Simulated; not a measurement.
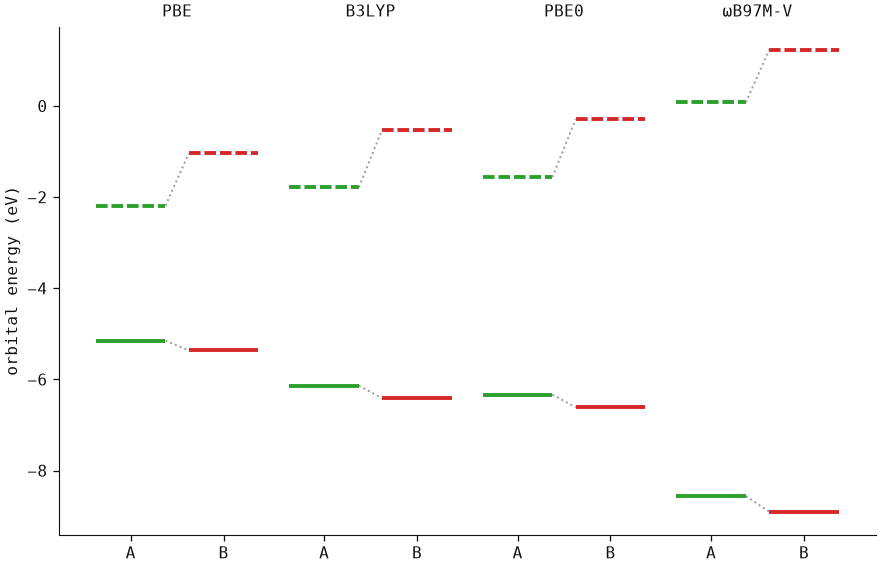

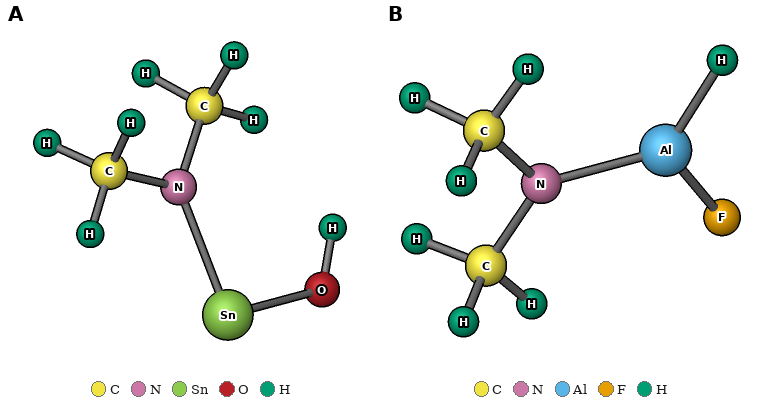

One change: A, C₂H₇NOSn (SMILES C[N](C)[Sn][OH]), becomes B, C₂H₇AlFN (SMILES C[N](C)[AlH][F]). SnHO (bound through Sn) on N is replaced by AlHF (bound through Al). HOMO (solid) and LUMO (dashed) computed in def2-TZVPP at PBE0-D4/def2-TZVP geometries, both minima by their frequencies, gas phase. Empty levels above zero depend strongly on the basis.

Question: What does the change do to HOMO and LUMO?

Answer: PBE: the HOMO falls by 0.21 eV, the LUMO rises by 1.14 eV, and the separation goes from 2.96 to 4.32 eV. B3LYP: the HOMO falls by 0.28 eV, the LUMO rises by 1.26 eV, and the separation goes from 4.36 to 5.89 eV. PBE0: the HOMO falls by 0.28 eV, the LUMO rises by 1.27 eV, and the separation goes from 4.77 to 6.32 eV. ωB97M-V: the HOMO falls by 0.34 eV, the LUMO rises by 1.16 eV, and the separation goes from 8.64 to 10.14 eV.

Question: Do the functionals agree on the effect?

Answer: They agree on the direction for both levels; the HOMO shift lies between −0.34 and −0.21 eV and the LUMO shift between 1.14 and 1.27 eV, while the separations themselves differ by up to 5.8 eV between functionals.

Caveats: core potentials past krypton; spin-orbit coupling is left out, and with Sn it can shift these values; one conformer of each flexible molecule.
